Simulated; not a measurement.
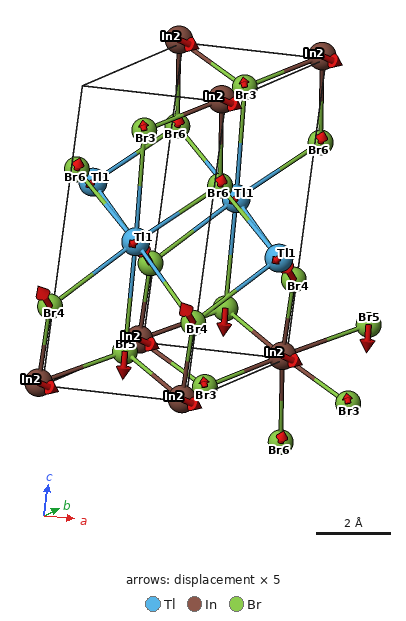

This is a relaxation of a crystal of TlInBr4 (built on the CaPbI4-12 type type). The starting structure is drawn; red arrows show the displacements (the part carried along by the change of the cell is left out), magnified 5 times.

The picture is a ball-and-stick view of the cell of the calculation, reduced to other axes, seen slightly off an axis. Lengths and directions refer to the drawn axes.

Case: shaken.

All numbers below come from DFT, PBEsol, plane waves, PAW.

Input file:
```yaml
crystal:
  lattice:
    - [8.5614075959, -2.0314568703, -1.1889043535]
    - [8.5304077799, 1.906737199, -1.1985424611]
    - [-4.9234790017, 0.0220199491, 6.638252298]
  atoms:
    - { symbol: Tl, position: [0.5104605414, 0.4913430512, 0.4938366577] }
    - { symbol: In, position: [-0.0195231851, 0.0344255879, 0.0042219943] }
    - { symbol: Br, position: [0.6270444824, 0.6193112717, 0.3256067003] }
    - { symbol: Br, position: [0.1375897348, 0.1051050628, 0.9362464828] }
    - { symbol: Br, position: [0.3804679841, 0.3811670502, 0.6617788622] }
    - { symbol: Br, position: [0.8593731409, 0.8657550619, 0.0510678385] }
kpoints:
  mp_grid: { grid: [4, 4, 4] }
hamiltonian:
  xc: pbesol
scf:
  occupations: { method: fermi_dirac, width: 0.05 }
relax:
  f_tol: 0.01
  cell: {}
  max_steps: 120
```

Run as
```bash
dft run input.yaml --threads 2 --pin off --max-ram 2211MiB --backend cpu --events-out ev --progress --plain --runs-dir out
```

What happened in the run?

Answer. Br4 moves most relative to the cell: 0.17 Å roughly along [−1 −3 2]. By element the largest moves are Br 0.17 Å, In 0.15 Å, Tl 0.05 Å. Cell: a 3.938 → 4.053 Å (+2.9 %), b 6.806 → 6.737 Å (−1.0 %), c 8.265 → 8.141 Å (−1.5 %), α 70.9° → 71.9°, β 89.7° → 90.0°, γ 73.9° → 72.6°. Volume +0.1 %. Some distances before and after: In2–Br4 2.402 → 2.605 Å, In2–Br6 2.786 → 2.605 Å, In2–Br5 2.889 → 2.761 Å, In2–Br3 2.639 → 2.761 Å. Bond angles that change, for instance: Tl1–Br4–In2 109.1° → 100.4°, Br3–In2–Br4 97.4° → 89.3°, Br3–In2–Br5 93.2° → 85.6°. Within 0.06 Å the space group is P1 at the start and C2/m at the end; at a tighter tolerance small leftover displacements or strains of the cell lower it. Over 5 accepted moves (6 points after the start) the energy falls by 54.4 meV per atom. Largest force component: 2.2 eV/Å at the start, 0.0052 eV/Å at the end. The pressure goes from 0.86 to −0.01 GPa. At 1 point the geometry stayed and the basis and grid were re-selected for the new cell (energy shift of less than 0.05 meV per atom at most each time).

Run time: the PBEsol relaxation behind this (6 atoms in its input) needed 62 s of wall time on 2 threads of Intel Xeon Platinum 8259CL (Skylake/Cascade Lake), with a peak memory of 0.6 GiB. The host was shared with other jobs. The program was a development build.
